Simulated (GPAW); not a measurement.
# KBr: crystal density minus free atoms

KBr (space group Fm3̄m, No. 225); a = 6.694 Å. Plotted is the PBE density from GPAW (a 450 eV cutoff and 5 × 5 × 5 k-points) minus the superposed densities of free spherical atoms, in a plane that holds the shortest Br–K distance. The geometry is the one relaxed with PBE. Red marks more electrons than in the free atoms, blue fewer; grey discs hide the 0.65 Å about each nucleus in or near the plane.

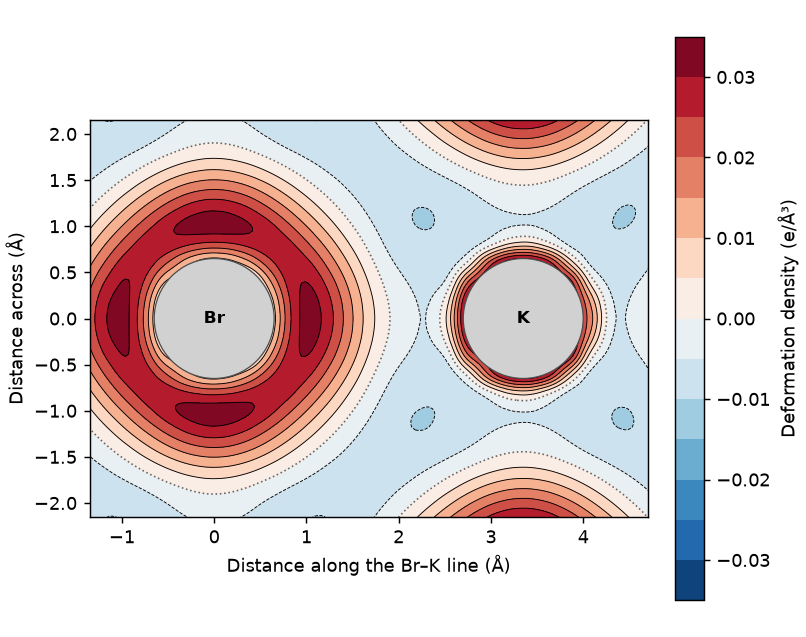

Br and K are 3.35 Å apart. Halfway between them the deformation density is 0.007 e/Å³. With so little density gathered halfway the bonding is mostly ionic. Summed over the region nearest to each atom, the charges are Br −0.26 e and K +0.26 e (positive: electrons lost). Charges counted in this way are much smaller than oxidation numbers.

Unless a measurement is named, the values are calculated.

Run time: 7.7 s on 4 MPI ranks of Arm Neoverse N1, shared host (GPAW, SCF and density, PBE, KBr, 2 atoms, k-mesh 5×5×5, cutoff 450 eV).
